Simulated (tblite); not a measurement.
# Run report: B$_{3}$H$_{2}$O$_{4}$ (charge −1), geometry relaxation

B$_{3}$H$_{2}$O$_{4}$, charge −1, computed with GFN2-xTB geometry optimisation, gas phase (tblite 0.8.0).

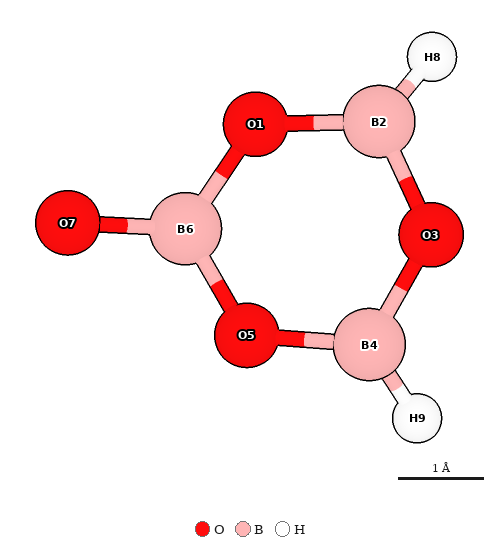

Figure 1. The input geometry (ball-and-stick view, seen on its broad side; atoms are numbered from 1 in the order of the input).

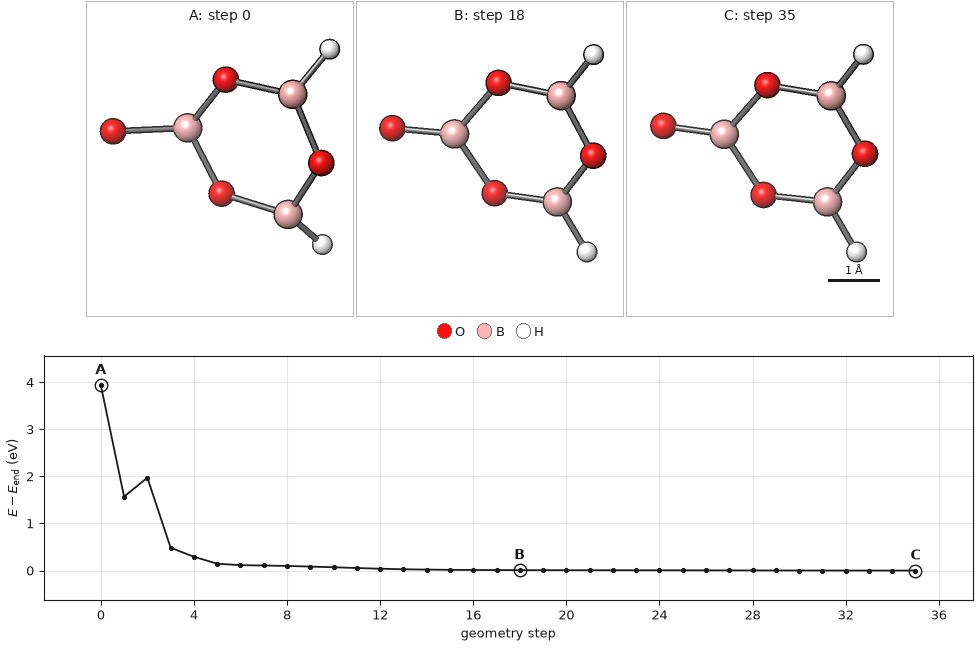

Figure 2. Frames of the relaxation (ball-and-stick view, seen at a tilt) above the curves, on which the letters mark them (steps are counted from 0).

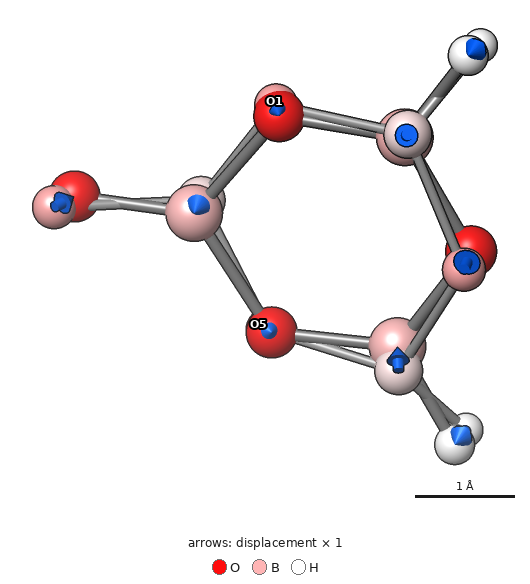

Figure 3. Start (faint) and end (solid) with the displacements as blue arrows, at true length (ball-and-stick view, seen at a tilt). The two geometries are laid on each other by the best rigid fit. Over 35 geometry steps the energy falls by 3.938 eV. The largest force component goes from 5.5 to 0.005 eV/Å. The atom that moves furthest after the best rigid fit is O3 (0.41 Å). Largest moves by element: O 0.41 Å, H 0.31 Å, B 0.30 Å. Among the contacts that change: B6–O7 1.502 → 1.251 Å, B4–O5 1.506 → 1.314 Å, B2–O3 1.511 → 1.383 Å, O3–B4 1.501 → 1.383 Å. Among the angles that change: O5–B6–O7 115.3° → 125.0°, O3–B4–O5 115.1° → 123.8°, B2–O3–B4 124.3° → 116.1°. (Atoms are counted from 1 in the order of the input.)

These pictures come from the run below.

The input
```
{"job": {"kind": "relax", "xc": "GFN2-xTB", "basis": "xTB"}, "charge": -1, "multiplicity": 1}
O      0.477918     0.292372    -0.879456
B      0.543702     1.622532    -0.162813
O     -0.423715     1.782388     0.987526
B     -1.385260     0.721770     1.437031
O     -1.354670    -0.550972     0.632876
B     -0.465670    -0.818773    -0.533783
O     -1.106540    -1.563732    -1.670091
H      1.618137     2.045436    -0.027714
H     -1.523221     0.604914     2.560368
```

The first line tells a small driver script what to run in tblite; the rest is the geometry in Å.

Launch command:
```bash
OMP_NUM_THREADS=1 python <driver script> task.json out
```

Output
```
step      E/eV     max force
  0    -581.66188    6.952
  1    -584.02867    4.216
  2    -583.62714   20.688
  3    -585.11467    2.714
  4    -585.30628    1.326
  5    -585.45361    0.759
  6    -585.48546    0.412
  7    -585.49202    0.395
  8    -585.50219    0.411
  9    -585.51498    0.448
 10    -585.52997    0.431
 11    -585.54545    0.363
 12    -585.56074    0.305
 13    -585.57245    0.286
 14    -585.57904    0.234
 15    -585.58427    0.178
 16    -585.58728    0.128
 17    -585.58927    0.136
 18    -585.59073    0.098
 19    -585.59175    0.106
 20    -585.59246    0.092
 21    -585.59298    0.080
 22    -585.59336    0.076
 23    -585.59367    0.056
 24    -585.59404    0.069
 25    -585.59455    0.079
 26    -585.59524    0.099
 27    -585.59606    0.118
 28    -585.59691    0.098
 29    -585.59768    0.098
 30    -585.59840    0.095
 31    -585.59900    0.060
 32    -585.59936    0.047
 33    -585.59953    0.033
 34    -585.59959    0.017
 35    -585.59960    0.006
```

Trajectory as extended XYZ (Å, eV, eV/Å), 11 of the 36 frames kept, from step=0 to step=35
```
9
Properties=species:S:1:pos:R:3:forces:R:3 step=0 energy=-581.66188
O     0.4779    0.2924   -0.8795   -0.0370   2.7520   2.3820
B     0.5437    1.6225   -0.1628   -2.2430  -5.4760   1.3530
O    -0.4237    1.7824    0.9875   -0.2140  -1.2800  -1.3020
B    -1.3853    0.7218    1.4370    4.0000  -2.4390  -4.3620
O    -1.3547   -0.5510    0.6329    0.7000   3.0420   1.9090
B    -0.4657   -0.8188   -0.5338   -4.5320  -0.1740  -5.2690
O    -1.1065   -1.5637   -1.6701    3.3430   2.5280   5.0530
H     1.6181    2.0454   -0.0277   -0.2030   0.7060  -0.3990
H    -1.5232    0.6049    2.5604   -0.8160   0.3410   0.6350
9
Properties=species:S:1:pos:R:3:forces:R:3 step=4 energy=-585.30628
O     0.4567    0.3425   -0.8121   -0.2950   0.1220   0.4010
B     0.4998    1.4432   -0.0628    0.5960  -0.9330   0.0910
O    -0.4346    1.7244    0.9243    0.0390   0.0410   0.0130
B    -1.2088    0.6547    1.3476    0.5180  -0.9250   0.2350
O    -1.3211   -0.4800    0.6598    0.2750   0.4370   0.0160
B    -0.6196   -0.7142   -0.6508   -0.8110   0.2910  -0.7920
O    -1.0012   -1.5306   -1.5417    0.6430   0.6320   0.9720
H     1.5653    2.0654   -0.0515   -0.8610   0.0030  -0.1460
H    -1.5558    0.6304    2.5311   -0.1040   0.3320  -0.7900
9
Properties=species:S:1:pos:R:3:forces:R:3 step=7 energy=-585.49202
O     0.4382    0.3314   -0.7999    0.0400  -0.0190  -0.0810
B     0.5264    1.3901   -0.0286   -0.0630   0.0040   0.0070
O    -0.4287    1.7178    0.9234    0.2700  -0.1280   0.2580
B    -1.1532    0.6194    1.3622    0.0150   0.0370  -0.0140
O    -1.3064   -0.4728    0.6506   -0.0790  -0.0570   0.0270
B    -0.6673   -0.6498   -0.6712    0.1200  -0.0390   0.1070
O    -0.9675   -1.5255   -1.5094   -0.0560  -0.0390  -0.1380
H     1.5075    2.0704   -0.0647   -0.1230   0.1110  -0.0880
H    -1.5684    0.6549    2.4814   -0.1240   0.1310  -0.0790
9
Properties=species:S:1:pos:R:3:forces:R:3 step=10 energy=-585.52997
O     0.4398    0.3268   -0.8112   -0.0970  -0.0240   0.0670
B     0.5304    1.3739   -0.0265    0.0080   0.1850   0.1540
O    -0.3576    1.6856    0.9914    0.0990  -0.4010  -0.1220
B    -1.1414    0.6066    1.3684    0.0260   0.1690   0.0310
O    -1.3185   -0.4790    0.6543    0.0990  -0.0040  -0.1650
B    -0.6564   -0.6569   -0.6651   -0.0770  -0.2200  -0.1660
O    -0.9666   -1.5197   -1.5204    0.0190   0.1080   0.1330
H     1.4581    2.1020   -0.0937    0.2110   0.1950  -0.2060
H    -1.6071    0.6967    2.4467   -0.2880  -0.0080   0.2750
9
Properties=species:S:1:pos:R:3:forces:R:3 step=14 energy=-585.57904
O     0.4313    0.3281   -0.8152    0.0730   0.1250  -0.0350
B     0.5628    1.3627   -0.0128    0.1700  -0.0290  -0.0580
O    -0.2073    1.5662    1.1086   -0.0350   0.1130   0.0570
B    -1.1281    0.5849    1.3978   -0.0830  -0.1220   0.0920
O    -1.3254   -0.4786    0.6452   -0.0830   0.0590   0.0920
B    -0.6470   -0.6773   -0.6647   -0.0350   0.2230   0.0630
O    -0.9682   -1.5149   -1.5344   -0.0040  -0.1310   0.0370
H     1.3982    2.1957   -0.1957    0.0420  -0.0600  -0.1360
H    -1.7355    0.7690    2.4152   -0.0440  -0.1780  -0.1130
9
Properties=species:S:1:pos:R:3:forces:R:3 step=18 energy=-585.59073
O     0.4345    0.3404   -0.8209   -0.0760  -0.0010   0.0140
B     0.5771    1.3651   -0.0095   -0.0760   0.0370   0.0180
O    -0.2116    1.5733    1.1086    0.0500  -0.0440   0.0040
B    -1.1305    0.5813    1.4048    0.0380   0.0780  -0.0460
O    -1.3348   -0.4732    0.6468    0.0130   0.0510  -0.0660
B    -0.6551   -0.6579   -0.6641    0.0230  -0.0740   0.0020
O    -0.9643   -1.5222   -1.5157    0.0320   0.0500   0.0680
H     1.4149    2.1900   -0.2183    0.0080  -0.0420   0.0020
H    -1.7495    0.7390    2.4122   -0.0130  -0.0550   0.0050
9
Properties=species:S:1:pos:R:3:forces:R:3 step=21 energy=-585.59298
O     0.4279    0.3455   -0.8224   -0.0310   0.0200   0.0110
B     0.5737    1.3688   -0.0099    0.0190  -0.0080  -0.0260
O    -0.2022    1.5714    1.1160    0.0110   0.0050   0.0250
B    -1.1295    0.5864    1.4023   -0.0220  -0.0180   0.0260
O    -1.3381   -0.4652    0.6414    0.0110   0.0500  -0.0100
B    -0.6515   -0.6589   -0.6592   -0.0260   0.0260  -0.0060
O    -0.9615   -1.5232   -1.5081    0.0270  -0.0700  -0.0250
H     1.4186    2.1852   -0.2259   -0.0180  -0.0140   0.0250
H    -1.7566    0.7260    2.4097    0.0300   0.0090  -0.0190
9
Properties=species:S:1:pos:R:3:forces:R:3 step=24 energy=-585.59404
O     0.4192    0.3493   -0.8238    0.0080   0.0230  -0.0580
B     0.5740    1.3677   -0.0090   -0.0060   0.0030   0.0330
O    -0.1890    1.5655    1.1280    0.0020   0.0000   0.0060
B    -1.1267    0.5872    1.4046    0.0150   0.0100  -0.0110
O    -1.3399   -0.4563    0.6357   -0.0640  -0.0260  -0.0030
B    -0.6548   -0.6572   -0.6603   -0.0110  -0.0340  -0.0460
O    -0.9541   -1.5310   -1.5052    0.0240  -0.0200   0.0250
H     1.4130    2.1850   -0.2297    0.0250   0.0210   0.0130
H    -1.7611    0.7257    2.4037    0.0080   0.0220   0.0430
9
Properties=species:S:1:pos:R:3:forces:R:3 step=28 energy=-585.59691
O     0.3955    0.3714   -0.8429   -0.0470  -0.0020   0.0070
B     0.5727    1.3695   -0.0052    0.0080  -0.0080  -0.0510
O    -0.1720    1.5594    1.1454    0.0010  -0.0750  -0.0420
B    -1.1251    0.5915    1.4051   -0.0410  -0.0450  -0.0220
O    -1.3639   -0.4351    0.6184   -0.0120   0.0030  -0.0350
B    -0.6643   -0.6578   -0.6723    0.0370   0.0280   0.0390
O    -0.9276   -1.5664   -1.4922    0.0240   0.0650   0.0690
H     1.4195    2.1810   -0.2227    0.0150   0.0130   0.0150
H    -1.7540    0.7224    2.4103    0.0160   0.0200   0.0190
9
Properties=species:S:1:pos:R:3:forces:R:3 step=32 energy=-585.59936
O     0.3691    0.3919   -0.8622    0.0380   0.0200  -0.0180
B     0.5733    1.3706   -0.0088   -0.0080   0.0050   0.0030
O    -0.1533    1.5373    1.1564    0.0020  -0.0200  -0.0040
B    -1.1297    0.5885    1.4034    0.0050   0.0130   0.0100
O    -1.3910   -0.4171    0.5986   -0.0200   0.0020   0.0350
B    -0.6666   -0.6503   -0.6737   -0.0210  -0.0080  -0.0030
O    -0.8995   -1.5881   -1.4691    0.0150   0.0110   0.0030
H     1.4265    2.1805   -0.2176   -0.0250  -0.0210   0.0040
H    -1.7481    0.7226    2.4170    0.0140  -0.0030  -0.0310
9
Properties=species:S:1:pos:R:3:forces:R:3 step=35 energy=-585.59960
O     0.3667    0.3955   -0.8661    0.0020   0.0000  -0.0020
B     0.5735    1.3696   -0.0085   -0.0010   0.0020   0.0020
O    -0.1454    1.5296    1.1618    0.0010  -0.0030  -0.0020
B    -1.1285    0.5878    1.4043    0.0020   0.0050  -0.0020
O    -1.3961   -0.4142    0.5973    0.0000  -0.0010  -0.0010
B    -0.6681   -0.6491   -0.6735   -0.0020  -0.0040   0.0000
O    -0.8940   -1.5906   -1.4663    0.0000   0.0010   0.0000
H     1.4222    2.1816   -0.2188    0.0010   0.0010   0.0000
H    -1.7495    0.7257    2.4137   -0.0020  -0.0010   0.0040
```

Summary

```tsv
quantity	value
outcome	converged
total energy	−585.5996 eV
hardware	1 CPU thread, shared host
wall time	0.85 s
peak memory	0.18 GiB
```

Hardware: one thread of Arm Neoverse V1. The machine was shared with other jobs.
